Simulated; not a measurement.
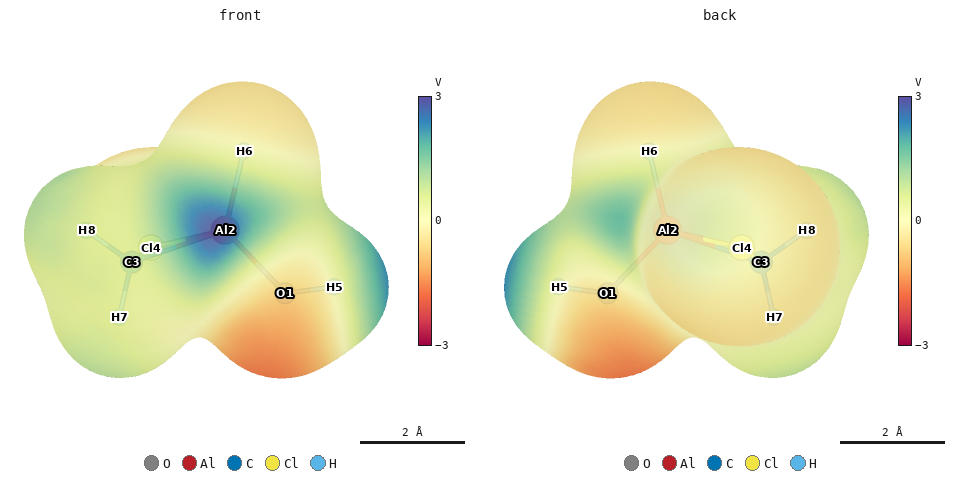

CH4AlClO. The molecular electrostatic potential painted on the density surface at 0.002 e/bohr³, seen from the front and from behind; red is negative and blue positive.

Method: RKS PBE0/def2-SVP.

```
atom    x (Å)    y (Å)    z (Å)
   O  -0.0735   1.4687  -1.2855
  Al  -0.2414   0.6676   0.2109
   C   0.6740  -1.0529   0.3479
  Cl  -0.9692  -1.8127  -0.0388
   H  -0.5869   2.2245  -1.5739
   H  -1.0567   1.2840   1.4176
   H   1.3585  -1.3702  -0.4489
   H   0.9872  -1.4660   1.3150
```

### Where is the surface potential most negative and most positive?

The most negative region (about −1.6 V) lies over O1, the most positive (about +2.7 V) over Al2. O1 is a likely acceptor of a hydrogen bond.

Run time: the PBE0/def2-SVP relaxation behind this (8 atoms in its input) took 41 s of wall time on one thread of Arm Neoverse V1. The host was shared with other jobs. The program was a development build.
